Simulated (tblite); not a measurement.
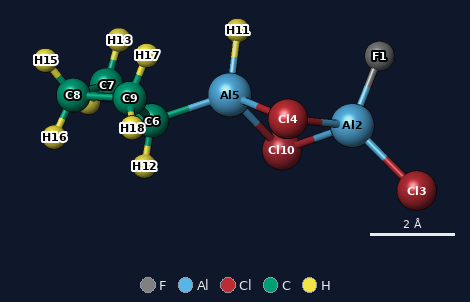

Fig. 1: The structure as given in the input (ball-and-stick view, seen at a tilt; atoms are numbered from 1 in the order of the input). Sticks mark near contacts. Bond lengths as drawn: Al–C 1.97 Å, Al–Cl 2.21 to 2.22 Å, Al–F 1.81 Å, Al–H 1.59 Å, C–C 1.52 to 1.53 Å and C–H 1.10 to 1.11 Å.

**C4H8Al2Cl3F: geometry relaxation (part 1 of 3)**

- system: C4H8Al2Cl3F
- method: GFN2-xTB geometry optimisation, gas phase (tblite 0.8.0)

It belongs to a series of runs on one base structure; here: H on Al replaced by cBu.

## What the program printed
```
step      E/eV     max force
  0    -910.00472    2.389
  1    -910.32452    1.893
  2    -910.65691    1.352
  3    -910.71418    0.621
  4    -910.76986    0.593
  5    -910.80078    0.649
  6    -910.83840    0.432
  7    -910.85316    0.317
  8    -910.86606    0.289
  9    -910.87803    0.434
 10    -910.89264    0.349
 11    -910.90382    0.280
 12    -910.91271    0.241
 13    -910.92164    0.402
 14    -910.93045    0.373
 15    -910.93721    0.236
 16    -910.94330    0.229
 17    -910.95104    0.372
 18    -910.96238    0.552
 19    -910.97673    0.515
 20    -910.98958    0.279
 21    -910.99875    0.217
 22    -911.00687    0.316
 23    -911.01499    0.380
 24    -911.02111    0.241
 25    -911.02535    0.158
 26    -911.02933    0.175
 27    -911.03424    0.322
 28    -911.04032    0.338
 29    -911.04608    0.188
 30    -911.05017    0.144
 31    -911.05370    0.196
 32    -911.05865    0.281
 33    -911.06524    0.254
 34    -911.07103    0.295
 35    -911.07049    0.403
 36    -911.07912    0.164
 37    -911.08182    0.146
 38    -911.08693    0.124
 39    -911.08792    0.080
 40    -911.08909    0.061
 41    -911.08968    0.082
 42    -911.09066    0.124
 43    -911.09133    0.104
 44    -911.09178    0.052
 45    -911.09200    0.036
 46    -911.09222    0.040
 47    -911.09245    0.047
 48    -911.09272    0.056
 49    -911.09302    0.055
 50    -911.09332    0.042
 51    -911.09359    0.045
 52    -911.09382    0.043
 53    -911.09405    0.033
 54    -911.09429    0.042
 55    -911.09453    0.037
 56    -911.09473    0.038
 57    -911.09489    0.033
 58    -911.09506    0.030
 59    -911.09525    0.031
 60    -911.09546    0.031
 61    -911.09566    0.034
 62    -911.09588    0.036
 63    -911.09611    0.037
 64    -911.09637    0.046
 65    -911.09668    0.052
 66    -911.09706    0.049
 67    -911.09747    0.049
 68    -911.09784    0.050
 69    -911.09816    0.052
 70    -911.09847    0.047
 71    -911.09882    0.046
 72    -911.09918    0.043
 73    -911.09944    0.032
 74    -911.09961    0.030
 75    -911.09974    0.029
 76    -911.09987    0.036
 77    -911.10004    0.035
 78    -911.10022    0.029
 79    -911.10040    0.029
 80    -911.10056    0.032
 81    -911.10081    0.029
 82    -911.10100    0.033
 83    -911.10119    0.041
 84    -911.10141    0.048
 85    -911.10178    0.062
 86    -911.10236    0.068
 87    -911.10317    0.062
 88    -911.10404    0.054
 89    -911.10480    0.062
 90    -911.10540    0.060
 91    -911.10593    0.050
 92    -911.10636    0.061
 93    -911.10668    0.044
 94    -911.10699    0.033
 95    -911.10723    0.029
 96    -911.10735    0.027
 97    -911.10761    0.035
 98    -911.10788    0.043
 99    -911.10829    0.050
100    -911.10869    0.049
101    -911.10902    0.040
102    -911.10927    0.041
103    -911.10951    0.040
104    -911.10978    0.053
105    -911.11011    0.040
106    -911.11046    0.040
107    -911.11083    0.039
108    -911.11120    0.033
109    -911.11145    0.025
110    -911.11157    0.021
111    -911.11167    0.023
112    -911.11174    0.017
113    -911.11179    0.017
114    -911.11183    0.015
115    -911.11186    0.013
116    -911.11189    0.013
117    -911.11192    0.010
118    -911.11195    0.011
119    -911.11198    0.009
```

## Trajectory as extended XYZ (Å, eV, eV/Å), 27 of the 120 frames kept, from step=0 to step=119
```
18
Properties=species:S:1:pos:R:3:forces:R:3 step=0 energy=-910.00472
F     4.0420    2.5051   -0.1498   -0.3030  -2.2970  -0.5840
Al    3.8960    0.7518   -0.5581    1.8960   0.9680   0.3220
Cl    5.8142   -0.3191   -0.7648   -1.9210   0.9800   0.1630
Cl    2.4519   -0.1775    0.8488    0.0750   0.2760   0.2380
Al    0.8895    0.6060   -0.5057   -0.2240   0.4550   0.0020
C    -0.7087   -0.5430   -0.6435    2.2440   0.3520  -0.3070
C    -2.0107    0.1724   -0.9742   -0.5330  -0.4980  -0.5910
C    -2.6431   -0.7807    0.0376   -0.7620   0.6730   0.4630
C    -1.2964   -0.7655    0.7458   -0.1900  -0.7350   0.3260
Cl    2.3895    0.3227   -2.1232    0.1880   0.4260  -0.0870
H     0.6243    2.1515   -0.2213    0.3010  -0.4490  -0.0530
H    -0.5781   -1.5180   -1.1377   -0.5450   0.1170  -0.1600
H    -2.0256    1.1964   -0.5452    0.0540  -0.4480  -0.7800
H    -2.3531    0.0585   -2.0107   -0.0410   0.6240   0.2830
H    -3.4940   -0.3642    0.6076    0.0440  -0.6390  -0.3230
H    -2.8061   -1.7559   -0.4492   -0.3560   0.4330   0.5160
H    -1.1869    0.1710    1.3293    0.0300  -0.7990   0.1770
H    -1.0134   -1.7050    1.2380    0.0420   0.5610   0.3940
18
Properties=species:S:1:pos:R:3:forces:R:3 step=5 energy=-910.80078
F     4.0146    2.3780   -0.1881   -0.0940  -0.2850  -0.1120
Al    3.9715    0.7528   -0.5447   -0.3830   0.2160   0.1060
Cl    5.6833   -0.2587   -0.7571    0.1830  -0.2080  -0.0590
Cl    2.4684   -0.1233    0.8658    0.0520   0.2270   0.1700
Al    0.9225    0.6424   -0.5110   -0.1990  -0.1890  -0.0590
C    -0.6567   -0.5424   -0.6448    0.6290   0.1040  -0.1190
C    -1.9926    0.1418   -0.9977   -0.3470  -0.0320  -0.0590
C    -2.6472   -0.7612    0.0473   -0.2180   0.0730   0.0690
C    -1.2897   -0.7938    0.7404   -0.1490  -0.1630   0.2220
Cl    2.4228    0.3933   -2.1138    0.1210   0.3510  -0.0730
H     0.6593    2.1302   -0.2216    0.1710   0.0790   0.0260
H    -0.6139   -1.5062   -1.1630   -0.0460  -0.0540  -0.1090
H    -2.0153    1.1686   -0.6310    0.1230   0.1270  -0.1750
H    -2.3666    0.1061   -2.0184    0.0620  -0.0450  -0.0450
H    -3.5219   -0.4004    0.5994    0.1600   0.0000  -0.0830
H    -2.8612   -1.7315   -0.3973   -0.1600  -0.0550   0.0870
H    -1.1794    0.0958    1.3655    0.0840  -0.0860   0.1500
H    -1.0067   -1.6851    1.2937    0.0090  -0.0620   0.0610
18
Properties=species:S:1:pos:R:3:forces:R:3 step=9 energy=-910.87803
F     3.9901    2.3460   -0.2082   -0.0160   0.1930   0.0200
Al    3.9373    0.7325   -0.5329    0.2050  -0.1540  -0.0120
Cl    5.6685   -0.2787   -0.7653   -0.1240  -0.0590  -0.0030
Cl    2.4745   -0.0612    0.9067   -0.1310   0.0660   0.0530
Al    0.9203    0.6350   -0.5213    0.0890   0.1310   0.0120
C    -0.6369   -0.5500   -0.6468   -0.4070  -0.1230   0.0890
C    -1.9991    0.1332   -1.0061    0.2180   0.0000   0.0290
C    -2.6534   -0.7602    0.0509    0.1270  -0.0160  -0.0210
C    -1.2936   -0.8149    0.7517    0.0720   0.0390  -0.1130
Cl    2.4461    0.4871   -2.1281   -0.1390   0.1350  -0.0290
H     0.7059    2.1381   -0.2172    0.0900  -0.0290  -0.0080
H    -0.6217   -1.5069   -1.1871    0.0700   0.0040   0.0480
H    -1.9919    1.1807   -0.6874   -0.0120  -0.0850   0.0120
H    -2.3601    0.0984   -2.0332    0.0490  -0.1970   0.0280
H    -3.5161   -0.3921    0.5972   -0.0320   0.2040   0.1170
H    -2.9074   -1.7361   -0.3679    0.0250   0.0550  -0.0100
H    -1.1631    0.0574    1.4029   -0.0040  -0.0530  -0.0650
H    -1.0082   -1.7019    1.3158   -0.0810  -0.1130  -0.1480
18
Properties=species:S:1:pos:R:3:forces:R:3 step=14 energy=-910.93045
F     3.9695    2.3537   -0.2226    0.0840  -0.0550   0.0100
Al    3.9445    0.7228   -0.5177   -0.1280   0.1930   0.0050
Cl    5.6349   -0.3364   -0.7757   -0.0820  -0.0820   0.0050
Cl    2.4398    0.0098    0.9450    0.0800  -0.0250  -0.1090
Al    0.9225    0.6506   -0.5286   -0.1490  -0.0580   0.0100
C    -0.6432   -0.5699   -0.6369    0.3620   0.0630  -0.0660
C    -1.9805    0.1151   -1.0114   -0.1290  -0.0370  -0.0480
C    -2.6550   -0.7426    0.0626   -0.0610   0.0630   0.0300
C    -1.2928   -0.8402    0.7471   -0.0370  -0.0720   0.0800
Cl    2.4187    0.6033   -2.1380    0.0450  -0.0490   0.0850
H     0.7670    2.1474   -0.2143   -0.0940   0.1130   0.0200
H    -0.6066   -1.5184   -1.1874    0.0470  -0.0530   0.0340
H    -1.9768    1.1678   -0.7239   -0.0030   0.0320  -0.0460
H    -2.3347    0.0213   -2.0354   -0.0040  -0.0160  -0.0310
H    -3.4950   -0.3215    0.6219    0.1280  -0.0030  -0.0560
H    -2.9369   -1.7131   -0.3479   -0.1050   0.0580   0.0330
H    -1.1461    0.0141    1.4118    0.0680  -0.0220   0.0700
H    -1.0384   -1.7574    1.2748   -0.0210  -0.0490  -0.0260
18
Properties=species:S:1:pos:R:3:forces:R:3 step=18 energy=-910.96238
F     3.9888    2.3694   -0.2223    0.1230   0.2010   0.0600
Al    3.9258    0.7506   -0.5142    0.1260  -0.1170  -0.0610
Cl    5.5674   -0.3947   -0.7784   -0.1470   0.0170   0.0160
Cl    2.4363    0.0454    0.9297   -0.0090  -0.0980   0.1080
Al    0.9057    0.6710   -0.5248    0.0370   0.2060   0.0760
C    -0.6087   -0.5811   -0.6360   -0.5320  -0.1220   0.0850
C    -1.9673    0.0938   -1.0260    0.1770   0.0360   0.0160
C    -2.6493   -0.7203    0.0709    0.1250  -0.1130  -0.0740
C    -1.2865   -0.8654    0.7475    0.0690   0.0550  -0.0840
Cl    2.4074    0.6595   -2.1127   -0.0130  -0.0620  -0.1560
H     0.7704    2.1819   -0.2077   -0.1560  -0.0290  -0.0020
H    -0.5745   -1.5386   -1.1726    0.1090   0.0280  -0.0250
H    -1.9722    1.1549   -0.7661    0.0640   0.0110  -0.1240
H    -2.3216   -0.0377   -2.0463    0.0160   0.0230  -0.0030
H    -3.4576   -0.2621    0.6343   -0.0080   0.1160   0.0420
H    -2.9895   -1.6757   -0.3237   -0.0650  -0.0690   0.0310
H    -1.1157   -0.0319    1.4348    0.0510  -0.1180   0.0660
H    -1.0675   -1.8127    1.2370    0.0340   0.0350   0.0300
18
Properties=species:S:1:pos:R:3:forces:R:3 step=23 energy=-911.01499
F     4.0711    2.4297   -0.2082    0.0630  -0.1420  -0.0160
Al    3.9127    0.8101   -0.5194   -0.0910   0.0930   0.0130
Cl    5.4038   -0.5150   -0.7821    0.0680  -0.0190  -0.0250
Cl    2.4188    0.0891    0.9348   -0.0410   0.0680   0.0290
Al    0.8737    0.7403   -0.4965   -0.0320  -0.2190  -0.0040
C    -0.5991   -0.6116   -0.6233    0.3580   0.1160  -0.0490
C    -1.9328    0.0503   -1.0570   -0.1240  -0.0090  -0.0250
C    -2.6389   -0.6863    0.0837   -0.0760   0.1080   0.0640
C    -1.2765   -0.9206    0.7414   -0.0450  -0.0530   0.0610
Cl    2.3741    0.7517   -2.1110   -0.0410   0.0180   0.0160
H     0.7129    2.2472   -0.1928   -0.1690  -0.0240   0.0120
H    -0.4837   -1.5650   -1.1568   -0.0070   0.0970  -0.0630
H    -1.9335    1.1310   -0.8912    0.0730  -0.0020  -0.0130
H    -2.2867   -0.1440   -2.0676    0.0090  -0.0340  -0.0200
H    -3.3699   -0.1172    0.6599    0.0140  -0.0170  -0.0280
H    -3.1024   -1.6132   -0.2584    0.0670   0.0450   0.0600
H    -1.0445   -0.1648    1.4963   -0.0640   0.0160  -0.0040
H    -1.1079   -1.9054    1.1719    0.0390  -0.0410  -0.0060
18
Properties=species:S:1:pos:R:3:forces:R:3 step=27 energy=-911.03424
F     4.1210    2.4322   -0.2035    0.0380  -0.0160  -0.0020
Al    3.8970    0.8292   -0.5237    0.0120  -0.1730  -0.0180
Cl    5.3472   -0.5544   -0.7884   -0.0450   0.0880  -0.0130
Cl    2.4023    0.1216    0.9493    0.0370   0.0840   0.0180
Al    0.8678    0.7398   -0.4827   -0.0140   0.1400   0.0270
C    -0.5733   -0.6109   -0.6196   -0.2990  -0.1140   0.0350
C    -1.9222    0.0341   -1.0696    0.1390   0.0330   0.0310
C    -2.6347   -0.6614    0.0946    0.1300  -0.0540  -0.0470
C    -1.2729   -0.9441    0.7408    0.0700   0.0700  -0.0460
Cl    2.3509    0.7903   -2.1098    0.0040   0.0230   0.0650
H     0.6456    2.2533   -0.1863   -0.0940  -0.1460  -0.0120
H    -0.4470   -1.5511   -1.1690    0.0270  -0.0220  -0.0290
H    -1.9020    1.1197   -0.9472   -0.0330   0.0230   0.0160
H    -2.2716   -0.1902   -2.0776    0.0160  -0.0510   0.0650
H    -3.3397   -0.0609    0.6684    0.0470   0.0140   0.0040
H    -3.1308   -1.5800   -0.2181    0.0010   0.0260  -0.0160
H    -1.0327   -0.2172    1.5198   -0.0010   0.0440   0.0000
H    -1.1135   -1.9439    1.1464   -0.0370   0.0310  -0.0770
18
Properties=species:S:1:pos:R:3:forces:R:3 step=32 energy=-911.05865
F     4.2189    2.4167   -0.2023   -0.0140  -0.0760  -0.0280
Al    3.8702    0.8334   -0.5271    0.0250   0.0570   0.0380
Cl    5.2295   -0.6231   -0.8103    0.0870  -0.0580  -0.0480
Cl    2.3819    0.2265    0.9830    0.0100   0.0640   0.0540
Al    0.8331    0.7727   -0.4522   -0.0960  -0.1560  -0.0120
C    -0.5554   -0.6368   -0.6129    0.2630   0.0750  -0.0650
C    -1.8825    0.0057   -1.0886   -0.1030  -0.0200  -0.0380
C    -2.6071   -0.6169    0.1087   -0.0740   0.0440   0.0230
C    -1.2568   -0.9803    0.7325   -0.0230  -0.0460   0.0180
Cl    2.3048    0.8905   -2.0777    0.0100   0.0210   0.0190
H     0.4993    2.2394   -0.1730   -0.0940   0.1580   0.0500
H    -0.3741   -1.5533   -1.1880   -0.0740  -0.0610   0.0910
H    -1.8606    1.0993   -1.0484   -0.0240  -0.0360   0.0060
H    -2.2332   -0.3039   -2.0708   -0.0400   0.0530  -0.0380
H    -3.2442    0.0564    0.6849    0.0730  -0.0330  -0.0110
H    -3.1900   -1.4992   -0.1553    0.0120   0.0400  -0.0590
H    -0.9946   -0.3096    1.5565    0.0800  -0.0310  -0.0720
H    -1.1481   -2.0111    1.0645   -0.0200   0.0060   0.0740
18
Properties=species:S:1:pos:R:3:forces:R:3 step=37 energy=-911.08182
F     4.3260    2.3816   -0.2101    0.0220   0.0440  -0.0040
Al    3.8529    0.8327   -0.5210    0.0540  -0.0330   0.0020
Cl    5.1043   -0.7135   -0.8501    0.0070  -0.0140  -0.0250
Cl    2.3622    0.3784    1.0343   -0.0430   0.0330   0.0140
Al    0.7829    0.8093   -0.4157   -0.0350   0.0400   0.0370
C    -0.5138   -0.6686   -0.6153   -0.1060  -0.0330   0.0020
C    -1.8449   -0.0354   -1.1149    0.0110  -0.0230  -0.0560
C    -2.5764   -0.5630    0.1224    0.0800  -0.0240  -0.0240
C    -1.2420   -1.0279    0.7151    0.0370  -0.0440  -0.0020
Cl    2.2548    1.0228   -2.0239    0.0130  -0.0030   0.0000
H     0.3116    2.2514   -0.1454   -0.0090   0.0170   0.0310
H    -0.3100   -1.5849   -1.1831   -0.0300   0.0180   0.0400
H    -1.8269    1.0574   -1.1688    0.0520  -0.0120   0.0230
H    -2.1993   -0.4217   -2.0653   -0.0960   0.0250  -0.1070
H    -3.1091    0.1868    0.7046    0.0010  -0.0020  -0.0060
H    -3.2580   -1.3854   -0.1001    0.0390   0.0580   0.0210
H    -0.9223   -0.4344    1.5753    0.0010   0.0320  -0.0230
H    -1.2008   -2.0792    0.9857   -0.0010  -0.0790   0.0770
18
Properties=species:S:1:pos:R:3:forces:R:3 step=41 energy=-911.08968
F     4.3835    2.3658   -0.2150    0.0060  -0.0130  -0.0050
Al    3.8535    0.8311   -0.5173   -0.0120   0.0440   0.0120
Cl    5.0455   -0.7552   -0.8737   -0.0110  -0.0120  -0.0040
Cl    2.3462    0.4565    1.0575   -0.0140   0.0220  -0.0230
Al    0.7511    0.8345   -0.3911   -0.0410  -0.0680  -0.0180
C    -0.5050   -0.6874   -0.6179    0.0750  -0.0070  -0.0320
C    -1.8292   -0.0589   -1.1356   -0.0150  -0.0010  -0.0020
C    -2.5524   -0.5389    0.1258   -0.0390  -0.0070   0.0030
C    -1.2330   -1.0559    0.7078    0.0010   0.0000   0.0010
Cl    2.2343    1.0792   -1.9935   -0.0040  -0.0030   0.0290
H     0.2154    2.2551   -0.1257    0.0220   0.0060   0.0260
H    -0.2836   -1.6007   -1.1790    0.0200  -0.0090  -0.0280
H    -1.7998    1.0325   -1.2222    0.0440  -0.0090   0.0090
H    -2.2016   -0.4657   -2.0750   -0.0240   0.0200   0.0300
H    -3.0386    0.2423    0.7078    0.0210   0.0220  -0.0090
H    -3.2809   -1.3237   -0.0701   -0.0010  -0.0340   0.0140
H    -0.8899   -0.4889    1.5775   -0.0240   0.0210  -0.0050
H    -1.2241   -2.1153    0.9633   -0.0030   0.0270   0.0010
18
Properties=species:S:1:pos:R:3:forces:R:3 step=46 energy=-911.09222
F     4.4006    2.3629   -0.2170    0.0150   0.0130   0.0040
Al    3.8519    0.8352   -0.5138   -0.0170   0.0010   0.0040
Cl    5.0260   -0.7642   -0.8797   -0.0260   0.0070   0.0080
Cl    2.3371    0.4818    1.0582    0.0060  -0.0060   0.0160
Al    0.7367    0.8309   -0.3888    0.0320   0.0230  -0.0030
C    -0.5002   -0.6987   -0.6247   -0.0250  -0.0170   0.0010
C    -1.8252   -0.0663   -1.1395    0.0010   0.0010   0.0020
C    -2.5485   -0.5351    0.1260    0.0150   0.0090  -0.0030
C    -1.2303   -1.0604    0.7036   -0.0080   0.0100   0.0000
Cl    2.2274    1.0920   -1.9796   -0.0110   0.0050  -0.0200
H     0.2013    2.2521   -0.1130    0.0060  -0.0250   0.0110
H    -0.2724   -1.6092   -1.1871   -0.0070  -0.0270  -0.0070
H    -1.7802    1.0243   -1.2296    0.0000  -0.0010   0.0100
H    -2.2116   -0.4700   -2.0732    0.0030  -0.0040  -0.0120
H    -3.0176    0.2588    0.7050   -0.0090  -0.0100  -0.0020
H    -3.2847   -1.3164   -0.0583    0.0020   0.0150   0.0030
H    -0.8894   -0.4931    1.5743    0.0190   0.0090  -0.0170
H    -1.2297   -2.1184    0.9607    0.0050  -0.0030   0.0060
18
Properties=species:S:1:pos:R:3:forces:R:3 step=50 energy=-911.09332
F     4.4117    2.3656   -0.2172   -0.0090  -0.0140  -0.0050
Al    3.8457    0.8423   -0.5095   -0.0190   0.0360   0.0000
Cl    5.0030   -0.7674   -0.8786   -0.0050  -0.0130   0.0000
Cl    2.3364    0.4913    1.0646   -0.0070  -0.0040  -0.0100
Al    0.7376    0.8276   -0.3919   -0.0170  -0.0190   0.0170
C    -0.4999   -0.7090   -0.6303    0.0350   0.0190   0.0010
C    -1.8229   -0.0711   -1.1426   -0.0020   0.0020  -0.0080
C    -2.5452   -0.5315    0.1260   -0.0130  -0.0020  -0.0030
C    -1.2285   -1.0621    0.7006    0.0050  -0.0060   0.0080
Cl    2.2210    1.1024   -1.9819    0.0150   0.0060   0.0050
H     0.2021    2.2477   -0.1007   -0.0020  -0.0420   0.0000
H    -0.2710   -1.6224   -1.1899   -0.0310   0.0130   0.0080
H    -1.7707    1.0195   -1.2302   -0.0030   0.0010  -0.0130
H    -2.2151   -0.4727   -2.0754    0.0090   0.0060   0.0020
H    -3.0117    0.2652    0.7033    0.0120   0.0070   0.0020
H    -3.2880   -1.3079   -0.0518    0.0100  -0.0070  -0.0130
H    -0.8809   -0.4923    1.5665    0.0190   0.0130   0.0020
H    -1.2325   -2.1190    0.9626    0.0030   0.0040   0.0050
18
Properties=species:S:1:pos:R:3:forces:R:3 step=55 energy=-911.09453
F     4.4314    2.3609   -0.2182   -0.0130   0.0310   0.0060
Al    3.8331    0.8516   -0.5074    0.0210  -0.0260  -0.0150
Cl    4.9718   -0.7721   -0.8799   -0.0070  -0.0120   0.0020
Cl    2.3316    0.5085    1.0729   -0.0090  -0.0120  -0.0030
Al    0.7333    0.8168   -0.3862    0.0220   0.0040  -0.0060
C    -0.4952   -0.7175   -0.6362   -0.0250  -0.0230  -0.0020
C    -1.8164   -0.0743   -1.1469   -0.0010   0.0130   0.0010
C    -2.5378   -0.5251    0.1257    0.0160   0.0100  -0.0010
C    -1.2222   -1.0623    0.6975   -0.0040   0.0120   0.0080
Cl    2.2140    1.1182   -1.9782   -0.0150   0.0130   0.0160
H     0.1769    2.2225   -0.0855   -0.0100   0.0100   0.0050
H    -0.2771   -1.6324   -1.1941   -0.0010  -0.0260  -0.0140
H    -1.7595    1.0151   -1.2402    0.0000   0.0170  -0.0090
H    -2.2136   -0.4775   -2.0762    0.0050  -0.0060  -0.0110
H    -2.9940    0.2781    0.7020   -0.0010   0.0020   0.0010
H    -3.2866   -1.2965   -0.0476    0.0090  -0.0050  -0.0020
H    -0.8649   -0.4899    1.5582   -0.0010   0.0040   0.0110
H    -1.2336   -2.1177    0.9639    0.0130  -0.0050   0.0110
```

Timing: the GFN2-xTB geometry optimisation behind this (18 atoms in its input) took 3 s of wall time on one thread of Arm Neoverse N1, with a peak memory of 0.18 GiB. The host was shared with other jobs.
